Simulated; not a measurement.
# CH6ClGeN: vertical spin-state energies in Python

Which spin state of CH6ClGeN lies lowest at this geometry? A script is to give vertical spin-state energies; the system is CH6ClGeN. SMILES: [CH3][GeH]([NH2])[Cl].

Computed with an electronic-structure code, driven from Python. Level of theory: r2SCAN0/def2-TZVP.

### 1 The system

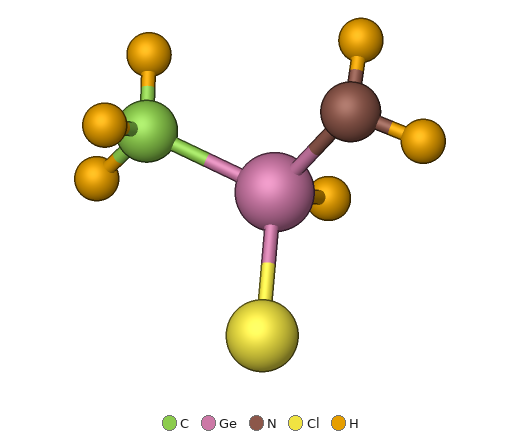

The starting structure, viewed from a chosen angle; carbon green, germanium pink, nitrogen brown, chlorine yellow, hydrogen amber.

The script holds or builds the structure itself.

### 2 The script

Contents of run_spin.py:

```python
# -*- coding: utf-8 -*-
"""Gap between spin states of CH6ClGeN at one geometry."""

import dft as az
from ase import Atoms

BASIS_SET = "def2-TZVP"
XC = "R2SCAN0"


def main():
    atoms = Atoms(["C", "Ge", "N", "Cl", "H", "H", "H", "H", "H", "H"], positions=[
        (-0.7528, 1.1901, -0.2096),
        (-0.1385, -0.5941, -0.2372),
        (1.2739, -0.7333, 0.923),
        (-1.6367, -1.9269, 0.3848),
        (-1.1285, 1.4922, 0.7868),
        (0.0062, 1.9411, -0.5418),
        (-1.6324, 1.3228, -0.9154),
        (0.3643, -0.9435, -1.676),
        (1.6697, -1.6949, 0.8947),
        (2.0579, -0.1049, 0.5935),
    ])
    mol = az.Crystal.molecule_from_ase(atoms)

    calculation = mol.calculation().basis(gaussian=BASIS_SET).functional(XC)
    found = {}
    for unpaired in [0, 2]:
        report = calculation.spin("collinear", total=unpaired).run(threads=1, backend="cpu").report
        s = unpaired / 2
        found[unpaired] = report["free_energy_ev"]
        print(f"2S+1 = {unpaired + 1}: E = {found[unpaired]:.5f} eV, <S^2> = {abs(report['mean_field']['state']['spin_squared']):.3f} (pure state {s * (s + 1):.2f})")
    lowest = min(found, key=found.get)
    for unpaired, e in found.items():
        print(f"multiplicity {unpaired + 1}: {(e - found[lowest]):.3f} eV above the lowest")


if __name__ == "__main__":
    main()
```

### 3 The input behind the calls

The package turns the script's settings into the engine's input (first run):

```yaml
crystal:
  periodic: [false, false, false]
  atoms:
    - { symbol: C, position_ang: [-0.7528, 1.1901, -0.2096] }
    - { symbol: Ge, position_ang: [-0.1385, -0.5941, -0.2372] }
    - { symbol: "N", position_ang: [1.2739, -0.7333, 0.923] }
    - { symbol: Cl, position_ang: [-1.6367, -1.9269, 0.3848] }
    - { symbol: H, position_ang: [-1.1285, 1.4922, 0.7868] }
    - { symbol: H, position_ang: [0.0062, 1.9411, -0.5418] }
    - { symbol: H, position_ang: [-1.6324, 1.3228, -0.9154] }
    - { symbol: H, position_ang: [0.3643, -0.9435, -1.676] }
    - { symbol: H, position_ang: [1.6697, -1.6949, 0.8947] }
    - { symbol: H, position_ang: [2.0579, -0.1049, 0.5935] }
basis:
  gaussian:
    orbitals: def2-TZVP
hamiltonian:
  xc: r2scan0
magnetization:
  spin_polarized: true
  initial_magnetization: 0.0
```

### 4 Launch

Started as:

```bash
> python run_spin.py
```

Output:

```text
2S+1 = 1: E = -71665.44939 eV, <S^2> = 0.000 (pure state 0.00)
2S+1 = 3: E = -71659.43280 eV, <S^2> = 2.008 (pure state 2.00)
multiplicity 1: 0.000 eV above the lowest
multiplicity 3: 6.017 eV above the lowest
```

It took 68 s on 1 thread of Arm Neoverse V2, shared host; peak memory 0.72 GiB.

### 5 Inputs of later runs

The engine's inputs for the other runs:

Run 2, against run 1:

```diff
@@ -21 +21 @@
-  initial_magnetization: 0.0
+  initial_magnetization: 2.0
```

### 6 What each run gave

One row for each of the 2 runs:

```csv
run,2S+1,energy from run 1 (eV),<S²>,SCF cycles,CPU time (s)
1,1,0.0000,0.00,18,26
2,3,6.0166,2.01,32,42
```

### 7 Outcome

| quantity | value |
| --- | --- |
| runs compared | 2 |
| lowest | run 1 (2S+1 = 1) |
| next above it by | 6.017 eV |

**Reading.** In order: multiplicity 1 (+0.00 eV) and multiplicity 3 (+6.02 eV), all at the one geometry. The geometry is a force-field or estimated start, not a minimum of this method, and the basis set is short of its limit. All parts are taken at fixed geometry, without zero-point energy.
